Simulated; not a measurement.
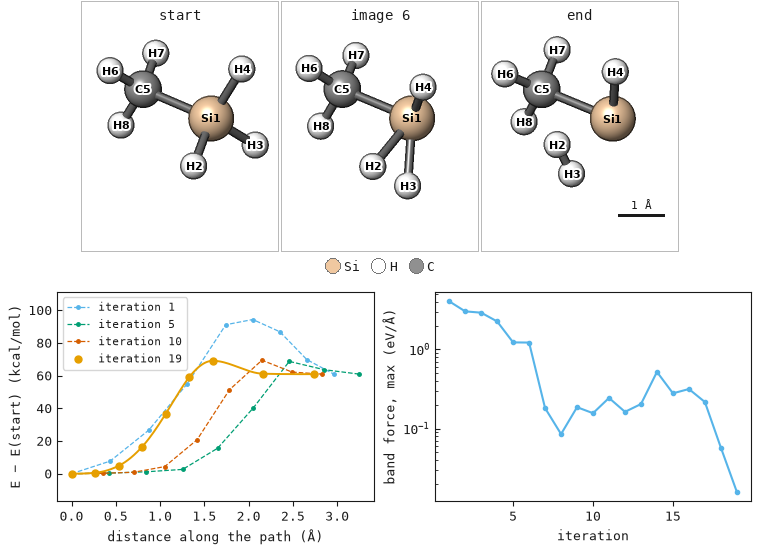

A nudged-elastic-band calculation for CH6Si. Images are numbered from 0 (start) to 8 (end). The plot follows the band through its iterations. A ball-and-stick model, seen from a free direction.

These are results of an electronic-structure code, RKS BHLYP-D4/def2-SVP, not measurements. Set-up: 7 movable images; climbing image; force threshold 0.05 eV/Å; iteration limit 60; starting path through a guess of the saddle point.

### Did the band converge, and can the barrier be trusted?

The result is final at these settings. The band converged in 19 iterations. The largest component of the band force went from 4 to 0.016 eV/Å. The climbing image converged on the top of the path. Its vibrational analysis gives one imaginary mode (1220i cm⁻¹), as a transition state must have. The first iteration put the highest image at 94.3 kcal/mol. The energy climbs by 69.1 kcal/mol to image 6 and then falls by 8.2 kcal/mol, so the end point sits at +60.9 kcal/mol.

Cost: 3.1 min on 1 thread of Arm Neoverse V1 (shared host), peak memory 0.11 GiB.
